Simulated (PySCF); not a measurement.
## Run report: C2H9Al2ClO2, excited-state calculation

C2H9Al2ClO2, computed with TDDFT CAM-B3LYP/def2-SVPD, vertical, IEF-PCM chloroform (non-equilibrium linear response), core orbitals frozen in the response (PySCF 2.14.0).

The geometry comes from this level: PBE0-D3(BJ)/def2-SVP. It belongs to a series of runs on one base structure; here: solvent chloroform.

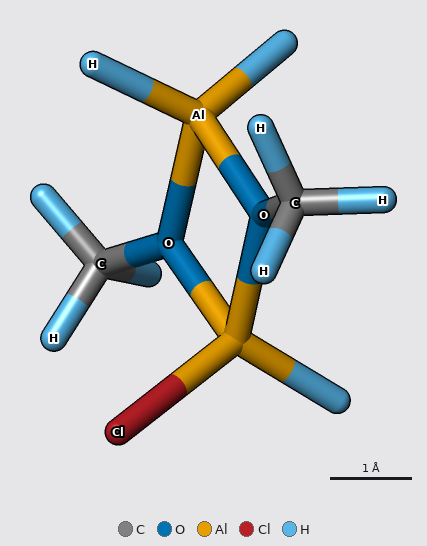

Fig. 1: The structure as given in the input (stick view, seen at a tilt). Sticks mark near contacts. Bond lengths as drawn: Al–Cl 2.12 Å, Al–H 1.58 to 1.59 Å, Al–O 1.84 to 1.87 Å, C–H 1.10 Å and C–O 1.41 Å.

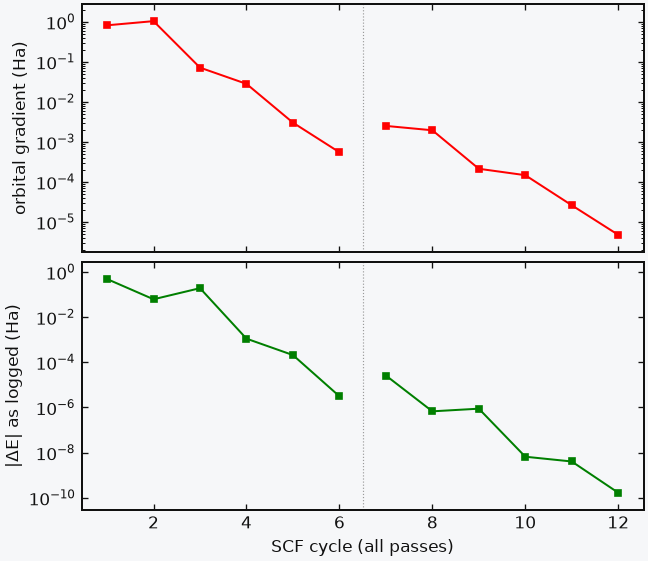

Fig. 2: Convergence of the self-consistent field: orbital gradient and size of the energy change against the SCF cycle. The dotted line marks the change from a coarse to the final integration grid. The first 6 cycles use a coarse grid, the final grid takes over at cycle 7, and the field converges after 12 cycles in all.

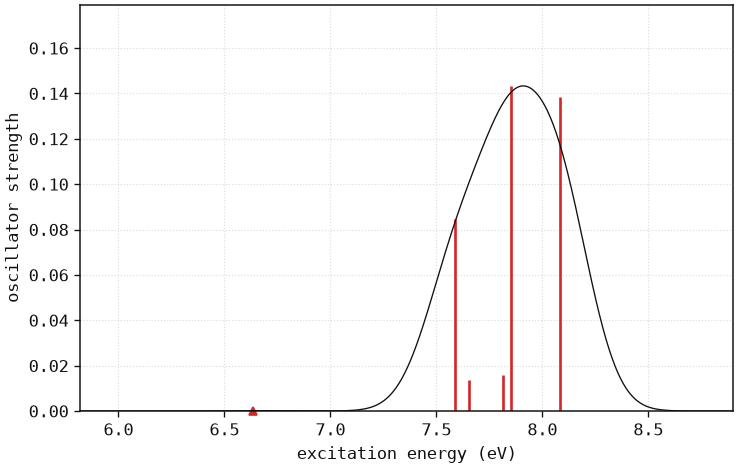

Fig. 3: Computed excitations as sticks (degenerate states added up, dark ones marked on the axis), with a Gaussian envelope of 0.35 eV full width at half maximum, scaled to the tallest. Of the 6 states the lowest lies at 6.64 eV (f = 0.000); the strongest line is at 7.85 eV, or 158 nm (f = 0.143).

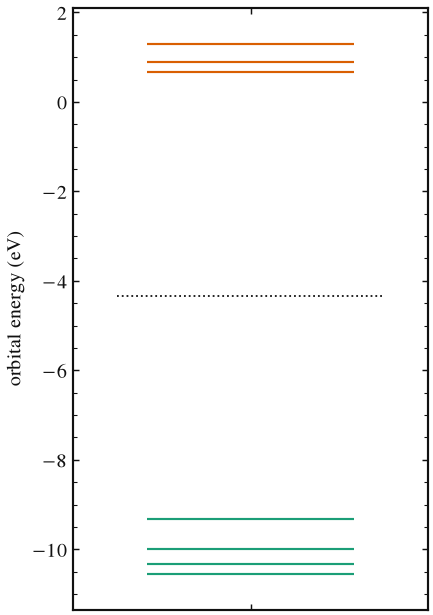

Fig. 4: Orbital energies near the frontier; the dotted line parts filled from empty levels, and levels within 0.02 eV of each other stand side by side. Highest filled −9.33 eV, lowest empty 0.66 eV, 9.99 eV apart.

The input that produced these results follows, with the program's output.

**Input file**
```
{"job": {"kind": "uv", "xc": "CAM-B3LYP", "basis": "def2-SVPD", "solvent": "chloroform", "nstates": 6, "ntriplets": 0}, "charge": 0, "multiplicity": 1}
C      2.454774     0.007949    -0.890093
O      1.193315     0.003469    -0.252135
Al     0.120335     1.414078     0.349481
O     -1.086461    -0.007601     0.513829
C     -2.495657     0.016955     0.634830
Al    -0.000145    -1.384570    -0.051724
Cl    -0.643422    -2.053775    -1.960171
H      2.450022    -0.699448    -1.733425
H      2.673330     1.010847    -1.286475
H      3.247707    -0.276141    -0.181127
H     -0.305742     2.392581    -0.828683
H      0.611162     1.954354     1.760075
H     -2.946694    -0.679179    -0.088928
H     -2.799103    -0.268590     1.653746
H     -2.874768     1.027358     0.419451
H      0.378837    -2.469792     1.025077
```

The first line tells a small driver script what to run in PySCF; the rest is the geometry in Å.

Run as:
```bash
OMP_NUM_THREADS=1 python <driver script> task.json out
```

**What the program printed**
```
coarse grid: 14800 points
cycle   1  E = -1176.5530521836  dE =  4.851e-01  |g| = 8.157e-01  |ddm| = 5.880e+00
cycle   2  E = -1176.4915137885  dE =  6.154e-02  |g| = 1.036e+00  |ddm| = 2.844e+00
cycle   3  E = -1176.6827625978  dE = -1.912e-01  |g| = 7.155e-02  |ddm| = 1.184e+00
cycle   4  E = -1176.6838703595  dE = -1.108e-03  |g| = 2.812e-02  |ddm| = 2.205e-01
cycle   5  E = -1176.6840782837  dE = -2.079e-04  |g| = 3.024e-03  |ddm| = 8.134e-02
cycle   6  E = -1176.6840813923  dE = -3.109e-06  |g| = 5.507e-04  |ddm| = 1.185e-02
final grid: 128712 points
cycle   7  E = -1176.8476400051  dE = -2.586e-05  |g| = 2.506e-03  |ddm| = 7.217e-02
cycle   8  E = -1176.8476406748  dE = -6.697e-07  |g| = 1.950e-03  |ddm| = 1.082e-02
cycle   9  E = -1176.8476415523  dE = -8.775e-07  |g| = 2.132e-04  |ddm| = 3.299e-03
cycle  10  E = -1176.8476415588  dE = -6.538e-09  |g| = 1.474e-04  |ddm| = 6.221e-04
cycle  11  E = -1176.8476415628  dE = -4.019e-09  |g| = 2.615e-05  |ddm| = 2.106e-04
cycle  12  E = -1176.8476415630  dE = -1.660e-10  |g| = 4.774e-06  |ddm| = 6.078e-05
converged SCF energy = -1176.8476415630

Static polarisability (au): isotropic 115.231, principal 111.120 116.495 118.077

Singlet excitations
state   eV       nm        f      main configurations
  1   6.6360    186.8   0.00024   H->L 0.84, H->L+4 0.09
  2   7.5862    163.4   0.08458   H->L+3 0.48, H->L+1 0.19, H->L+5 0.13
  3   7.6547    162.0   0.01375   H-1->L 0.63, H-1->L+4 0.16
  4   7.8133    158.7   0.01571   H-2->L 0.34, H->L+2 0.22, H->L+1 0.18
  5   7.8536    157.9   0.14333   H-2->L 0.31, H->L+2 0.28, H->L+1 0.19
  6   8.0850    153.4   0.13827   H-1->L+1 0.34, H-1->L+2 0.19, H-1->L+3 0.18
```

**Results in brief**

- outcome: converged
- total energy: −1176.847642 hartree
- HOMO: −9.33 eV
- LUMO: 0.66 eV
- dipole moment: 1.52 D
- mean polarisability: 115.23 a.u.
- lowest excitation: 6.64 eV
- hardware: 1 CPU thread, shared host
- wall time: 90 s
- peak memory: 1.2 GiB

Hardware used: one thread of Arm Neoverse N1. The machine was shared with other jobs.
